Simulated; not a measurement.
## Run report: Fe2Co3, phonon calculation

The run: phonon calculation of Fe2Co3 (5 atoms in the cell). Method and program: DFT PBE, scalar-relativistic, plane waves, PAW.

The structure was made by a generator, so it may or may not be a known phase. The run did not end well. Figures and captions count atoms from 1; the log counts them from 0 in places.

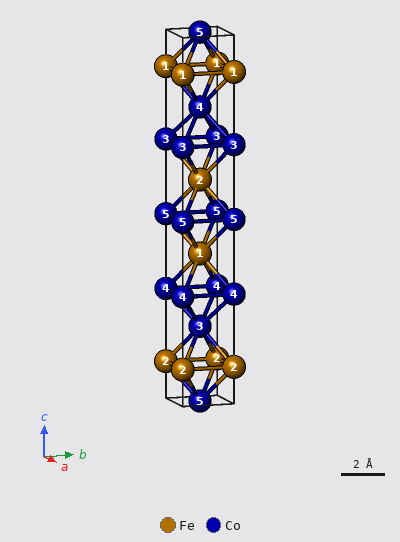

Figure 1. The structure as given in the input (ball-and-stick view of the cell 2 times as large as that of the calculation, set on its symmetry axes, seen slightly off an axis; atoms are numbered from 1 in the order of the input). An atom can appear more than once, as a periodic image.

Input file:
```yaml
crystal:
  lattice:
    - [-1.2677924677, 1.2677924677, 8.784724825]
    - [1.2677924677, -1.2677924677, 8.784724825]
    - [1.2677924677, 1.2677924677, -8.784724825]
  atoms:
    - { symbol: Fe, position: [0.8998415124, 0.8998415124, 0.0], spin: 2.86 }
    - { symbol: Fe, position: [0.1001584876, 0.1001584876, 0.0], spin: 2.86 }
    - { symbol: Co, position: [0.7026016744, 0.7026016744, 0.0], spin: 1.89 }
    - { symbol: Co, position: [0.2973983256, 0.2973983256, 0.0], spin: 1.89 }
    - { symbol: Co, position: [0.5, 0.5, 0.0], spin: 1.77 }
basis:
  ecutwfc: 420
kpoints:
  mp_grid: { grid: [20, 20, 20] }
hamiltonian:
  xc: pbe
scf:
  occupations: { method: gaussian, width: 0.2 }
output:
  eigenvalues: true
  populations: true
magnetization:
  spin_polarized: true
phonons:
  method: dfpt
  eigenvectors: true
```

Machine: 4 threads of Arm Neoverse V1, 24 GiB of memory available, shared host.

Command:
```bash
dft run input.yaml --threads 4 --pin off --max-ram 8192MiB --backend cpu --events-out ev --progress --plain --runs-dir out
```

The program's output:
```
zone centre: on kpoints.mp_grid the ground state, and the responses unless they are solved on pairs of k-points, stand on 1166 of the mesh's 8000 k-points, reduced under 4 symmetry operations, with k and −k counted as one. Each operation leaves every solved displacement unchanged or reverses it
Engine: dft, aarch64-unknown-linux-gnu
Pseudopotentials: kind: paw
Pseudopotential: Fe, paw, valence charge 16, recommended cutoff 420 eV (normal), Fe.paw
Pseudopotential: Co, paw, valence charge 17, recommended cutoff 420 eV (normal), Co.paw
Functional definition: PBE
  parameter kappa = 0.804
  parameter beta = 0.06672455060314922
  exchange = pbe_x(kappa = kappa, mu = beta*pi^2/3)
  correlation = pbe_c(beta = beta)
Crystal: 5 atoms, lattice volume = 56.479 Å³
Basis set: ecut = 420 eV, 1069 PW (Γ), exchange–correlation on 120×120×120 points (8 copies of the dense FFT grid, shifted against one another)
Bands: 57, of which v1, the nominal top of the filled ones, is band 42 counted from 1 (41 counted from 0)
Symmetry: 16 space group operations
Space group: I4/mmm (ITA 139), of the structure as read, at distance tolerance 3.8e-5 Å
Magnetic group: BNS 139.531 (UNI 1191), of the structure as read, at distance tolerance 3.8e-5 Å
k-points: 641 of 8000
Non-local potential: Fe, projectors of the file, l = 0: 3, l = 1: 2, l = 2: 3, l = 3: 1
Non-local potential: Co, projectors of the file, l = 0: 3, l = 1: 2, l = 2: 3, l = 3: 1
PAW form: soft (Blöchl's): semilocal exchange-correlation on the pseudo side does not see the compensation charge
PAW one-centre angular grid: Fe, 590 points (default); XC on 64 Gauss nodes
PAW one-centre angular grid: Co, 590 points (default); XC on 64 Gauss nodes
Initial density: superposition of atomic densities (chi_scale 0.1, normalization cell)
Starting moments: Σ|m| = 11.27 μB on 5 of 5 sites
Initial wavefunctions: pseudopotential atomic-orbital guess
Functional: x = pbe(κ = 0.804, μ = 0.2195149727645171), c = pbe(β = 0.06672455060314922)
SCF 1 converged in 17 iterations: F = -24339.309824 eV  dr2 = 6.12e-9
  greatest PAW one-centre occupation: 1.002 electrons in one spin orbital (limit 2), on the Fe atom at site 1 (counted from 0), in its partial waves of l = 1
a single point of the input's cell can leave the moments in the input for a lower state (scf.lower_state_search): this run first made a single point of its cell. This run's own SCFs start from the density of the state that the single point found, with the moments in the input. The single point stayed on the moments in the input.
k-points: 1166 of 8000 (irreducible under 4 space group operations, time reversal used)
Initial density: read from a saved state, or passed on in memory by an earlier SCF of this step, an earlier step, the calling program or the single point that the run made first
Stability of the state it starts from, as read at its close in the collinear treatment: not read negative (Ritz values of 1 − χ₀K, real part plus size of imaginary part, from 0.57 to 0.97, by its mixing steps under the symmetry group of the SCF that read it); its run was given moments
Starting moments: Σ|m| = 11.27 μB on 5 of 5 sites; this step starts from the density that it was given
iter 1 solved again at ethr=5.28e-9 eV; its pass at ethr=3.10e-3 eV (dr2=4.38e-6 eV) is discarded
SCF iter   1: F=—  HF=-24339.309824 eV  |F-HF|=—  |Δ(HF+E_count)|=         —  Δρ=6.09e-7 (↑6.09e-7 ↓4.99e-7)  dr2=3.05e-10  dr2_m=4.33e-11  M=9.958 μB ∫|m|=10.643 μB  β_m=0.65  ethr=5.28e-9  ⟨swp⟩=4.0  Hψ=872553  notcnv=0
preconditioner: auto → none  [metal: Δε(μ)=0.001 eV  Ē_g=8.726 eV  σ=0.200 eV  W_gap=0.00  n_scr=4 (ndim 8)  ℏωp=32.4 eV  f_vac=0.000  D(μ)=4.97/eV (n_scr^D=62)]
SCF iter   2: F=—  HF=-24339.309824 eV  |F-HF|=—  |Δ(HF+E_count)|=   1.22e-9  Δρ=7.70e-7 (↑7.70e-7 ↓5.55e-7)  dr2=1.32e-9  dr2_m=3.20e-11  M=9.958 μB ∫|m|=10.643 μB  β_m=0.30  ethr=1.00e-12  ⟨swp⟩=2.7  Hψ=253866  notcnv=0
SCF iter   3: F=—  HF=-24339.309824 eV  |F-HF|=—  |Δ(HF+E_count)|=  2.04e-10  Δρ=2.88e-7 (↑2.88e-7 ↓2.41e-7)  dr2=1.11e-10  dr2_m=1.79e-11  M=9.958 μB ∫|m|=10.643 μB  β_m=0.30  ethr=1.00e-12  ⟨swp⟩=2.0  Hψ=173491  notcnv=0
SCF iter   4: F=—  HF=-24339.309824 eV  |F-HF|=—  |Δ(HF+E_count)|=  3.64e-12  Δρ=1.51e-7 (↑1.51e-7 ↓1.18e-7)  dr2=1.73e-11  dr2_m=5.25e-12  M=9.958 μB ∫|m|=10.643 μB  β_m=0.38  ethr=1.00e-12  ⟨swp⟩=1.0  Hψ=132924  notcnv=0
SCF iter   5: F=—  HF=-24339.309824 eV  |F-HF|=—  |Δ(HF+E_count)|=  2.91e-11  Δρ=1.09e-7 (↑6.25e-8 ↓1.09e-7)  dr2=1.93e-11  dr2_m=1.98e-12  M=9.958 μB ∫|m|=10.643 μB  β_m=0.37  ethr=1.00e-12  ⟨swp⟩=1.0  Hψ=132924  notcnv=0
SCF iter   6: F=—  HF=-24339.309824 eV  |F-HF|=—  |Δ(HF+E_count)|=    0.00e0  Δρ=7.14e-8 (↑5.31e-8 ↓7.14e-8)  dr2=4.68e-12  dr2_m=1.06e-12  M=9.958 μB ∫|m|=10.643 μB  β_m=0.43  ethr=1.00e-12  ⟨swp⟩=1.0  Hψ=132924  notcnv=0
SCF iter   7: F=—  HF=-24339.309824 eV  |F-HF|=—  |Δ(HF+E_count)|=  3.64e-12  Δρ=3.72e-8 (↑3.64e-8 ↓3.72e-8)  dr2=1.37e-12  dr2_m=6.21e-13  M=9.958 μB ∫|m|=10.643 μB  β_m=0.64  ethr=1.00e-12  ⟨swp⟩=1.0  Hψ=132924  notcnv=0
SCF iter   8: F=—  HF=-24339.309824 eV  |F-HF|=—  |Δ(HF+E_count)|=  7.28e-12  Δρ=1.23e-7 (↑4.27e-8 ↓1.23e-7)  dr2=2.49e-11  dr2_m=1.31e-12  M=9.958 μB ∫|m|=10.643 μB  β_m=0.56  ethr=1.00e-12  ⟨swp⟩=1.0  Hψ=132924  notcnv=0
SCF iter   9: F=-24339.309824 eV  HF=-24339.309824 eV  |F-HF|=3.64e-12  |Δ(HF+E_count)|=  3.64e-12  Δρ=5.79e-8 (↑2.51e-8 ↓5.79e-8)  dr2=4.07e-12  dr2_m=3.50e-13  M=9.958 μB ∫|m|=10.643 μB  ethr=1.00e-12  ⟨swp⟩=3.1  Hψ=411248  notcnv=0
SCF 2 converged in 9 iterations: F = -24339.309824 eV  dr2 = 4.07e-12
DFPT response loops at Γ: preconditioner auto → Kerker (q_TF=auto, 2.909 Å⁻¹) (partly filled bands, converged f_vac=0.000); β = 1.00, the filter's whole step (`scf.mixing.beta` (0.30) is not read by the response loops under this deck's `scf.mixing.preconditioner`; to damp them name `kerker` or `kerker_dos`, under which they read `scf.mixing.beta`, and type it under 1.00, their step now; both keys bind the ground state too); Broyden in place of MSR1
the run's response loops start from zero, take more passes and end by a threshold: the memory limit or budget leaves too little room for the subspace of the ground state's own states beside the solves, or none could be made (phonons.method)
```

Outcome:

```json
{"quantity": "outcome", "value": "stopped at the time limit"}
{"quantity": "space group (tolerance 0.01 Å)", "value": "I4/mmm (139)"}
{"quantity": "wall time", "value": "40 min (CPU time 2.6 h)"}
{"quantity": "peak memory", "value": "7.8 GiB"}
```

What went wrong:

The run was cut off by its time limit, so the output is incomplete. Results for this metal are sensitive to the k-point mesh.
